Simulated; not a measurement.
# Calculations on AlNH5Br

### Relaxation

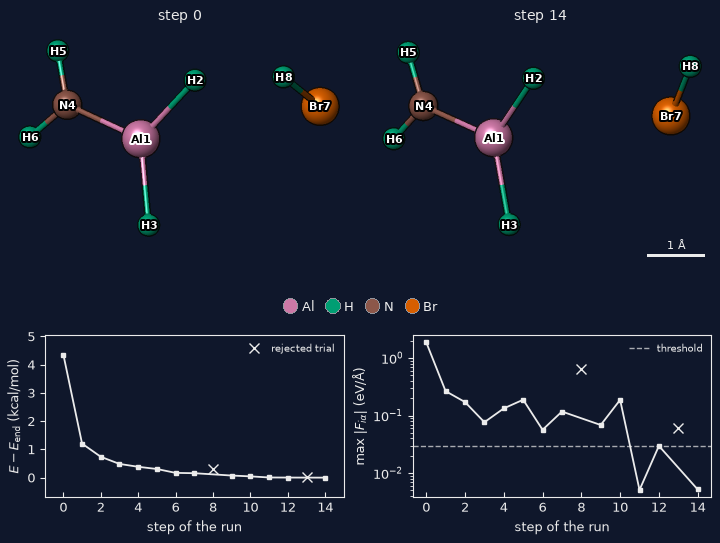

First and last geometry of a relaxation of AlNH₅Br, with the history of the run. Style: ball-and-stick. Shown at a tilt.

The run was meant to prepare an end point of a later path (reaction) calculation, from a guessed geometry; whether the relaxed structure still is that end point isn't judged here.

Computed with an electronic-structure code, RHF/def2-SVP.

The input:
```yaml
crystal:
  periodic: [false, false, false]
  atoms:
    - { symbol: Al, position_ang: [-0.101405, -0.082399, -0.139907] }
    - { symbol: H, position_ang: [-0.170797, -0.193048, 1.423184] }
    - { symbol: H, position_ang: [1.266744, 0.105339, -0.894594] }
    - { symbol: "N", position_ang: [-1.603699, -0.252225, -1.051203] }
    - { symbol: H, position_ang: [-2.511916, -0.388791, -0.650132] }
    - { symbol: H, position_ang: [-1.681904, -0.185317, -2.048431] }
    - { symbol: Br, position_ang: [-0.101719, 2.974106, 1.78777] }
    - { symbol: H, position_ang: [-0.116405, 1.526534, 2.148012] }
basis:
  gaussian: { orbitals: def2-SVP }
hamiltonian:
  xc: hf
relax:
  f_tol: 0.03
  max_steps: 50
output:
  orbitals: {}
```

Run as
```bash
dft run input.yaml --threads 1 --pin off --max-ram 2048MiB --backend cpu --events-out ev --progress --plain --runs-dir out
```

What do the curves and the structures tell?

It converged. After 12 accepted moves (14 points after the start) the energy has fallen by 4.36 kcal/mol. Largest force component: 1.9 eV/Å at the start, 0.0052 eV/Å at the end. The line search rejected the trial steps at points 8, 13 of the run, counted from 0. The forces were under the threshold at step 11 (counted from 0), but the run went on from there. H8 moves most after the best rigid fit: 0.89 Å. Largest moves by element: H 0.89 Å, Br 0.24 Å, Al 0.15 Å, N 0.07 Å. Among the contacts that change: Br7–H8 1.492 → 1.409 Å, Al1–H2 1.569 → 1.581 Å, Al1–N4 1.765 → 1.770 Å.

Limits of the set-up: Hartree-Fock leaves out electron correlation.

### Relaxation

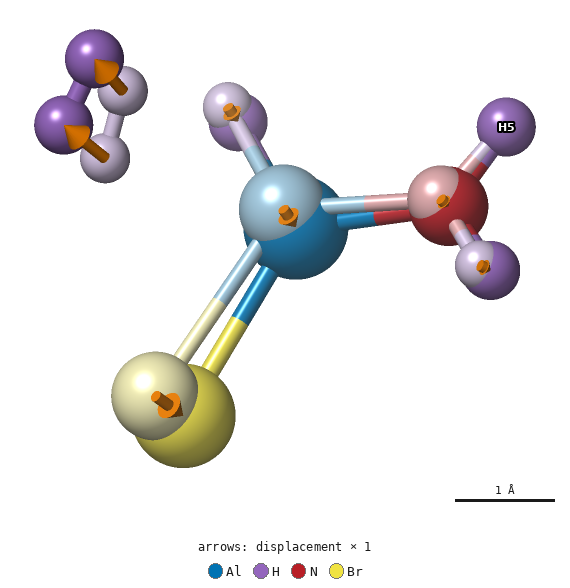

A relaxation of AlNH$_{5}$Br. The starting structure is drawn faded, the final one solid; orange arrows show the displacements, at their true length. The two geometries are superimposed by the best rigid fit.

The picture is a ball-and-stick view, seen face on.

The run was meant to prepare an end point of a later path (reaction) calculation, from a guessed geometry; whether the relaxed structure still is that end point isn't judged here.

Theory: RHF/def2-SVP.

The input:
```yaml
crystal:
  periodic: [false, false, false]
  atoms:
    - { symbol: Al, position_ang: [-0.089764, 0.584541, -0.420011] }
    - { symbol: H, position_ang: [-0.118173, -0.030346, 2.271365] }
    - { symbol: H, position_ang: [1.215136, -0.267223, -0.502553] }
    - { symbol: "N", position_ang: [-1.653076, 0.034949, -0.99889] }
    - { symbol: H, position_ang: [-1.833132, -0.871439, -1.387197] }
    - { symbol: H, position_ang: [-2.495282, 0.578073, -0.989757] }
    - { symbol: Br, position_ang: [0.018679, 2.801455, 0.4227] }
    - { symbol: H, position_ang: [-0.065489, 0.674191, 2.179043] }
basis:
  gaussian: { orbitals: def2-SVP }
hamiltonian:
  xc: hf
relax:
  f_tol: 0.03
  max_steps: 50
```

Run as
```bash
dft run input.yaml --threads 1 --pin off --max-ram 2048MiB --backend cpu --events-out ev --progress --plain --runs-dir out
```

Q: What did the optimiser do to the structure, and how much energy did it gain?

A: After 7 accepted moves (8 points after the start) the energy has fallen by 4.13 kcal/mol. The largest force component goes from 1.6 to 0.028 eV/Å. The line search rejected the trial step at point 5 of the run, counted from 0. The atom that moves furthest after the best rigid fit is H8 (0.65 Å). By element the largest moves are H 0.65 Å, Br 0.47 Å, Al 0.27 Å, N 0.13 Å. Near-neighbour distances that change, for instance: Al1–Br7 2.374 → 2.272 Å, H2–H8 0.713 → 0.747 Å. Cost: 18 s on 1 thread of Arm Neoverse V1, with other jobs on the host, peak memory 0.17 GiB.

Limits of the set-up: the start holds two separate molecules, 2.6 Å apart at their closest, whose relative position is a soft coordinate and is computed without a dispersion correction; Hartree-Fock leaves out electron correlation.

### Path

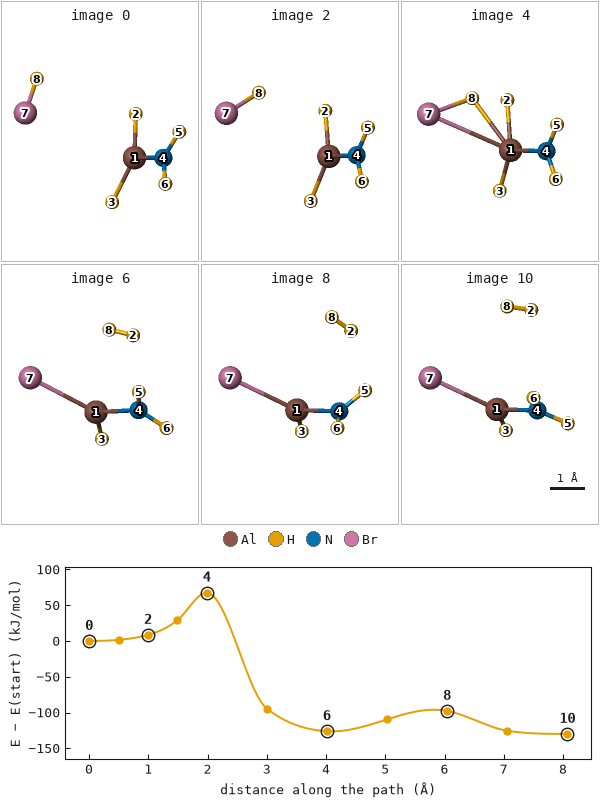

NEB run on AlNH₅Br, made up at the start of AlNH4 and HBr. Images are numbered from 0 (start) to 10 (end). Style: ball-and-stick. Shown from a free direction.

Level of theory: RHF/def2-SVP. Settings: 9 movable images; climbing image; force threshold 0.05 eV/Å; iteration limit 60; starting path through a guess of the saddle point.

Read off the barrier and say what moves.

The path has more than one stage, and so few images may leave a stage unresolved. Breaking: Al1–H2 (1.58 → 1.67 at the top → 3.58 Å), Br7–H8 (1.41 → 1.62 at the top → 3.72 Å). Forming: Al1–Br7 (3.61 → 2.75 at the top → 2.27 Å), H2–H8 (3.22 → 1.15 at the top → 0.75 Å). The highest point, image 4, lies 67.6 kJ/mol above the start and 197.5 kJ/mol above the end; the end is at −129.9 kJ/mol relative to the start. The profile has 2 maxima (images 4, 8) with a dip at image 6 (−126.2 kJ/mol), so the process runs in steps. The band converged in 27 iterations. The largest component of the band force went from 5.2 to 0.04 eV/Å. The climbing image converged on the top of the path. Its vibrational analysis gives one imaginary mode (1266i cm⁻¹), as a transition state must have.

Limits of the set-up: the start holds two separate molecules, 3.2 Å apart at their closest, whose relative position is a soft coordinate and is computed without a dispersion correction; Hartree-Fock leaves out electron correlation.
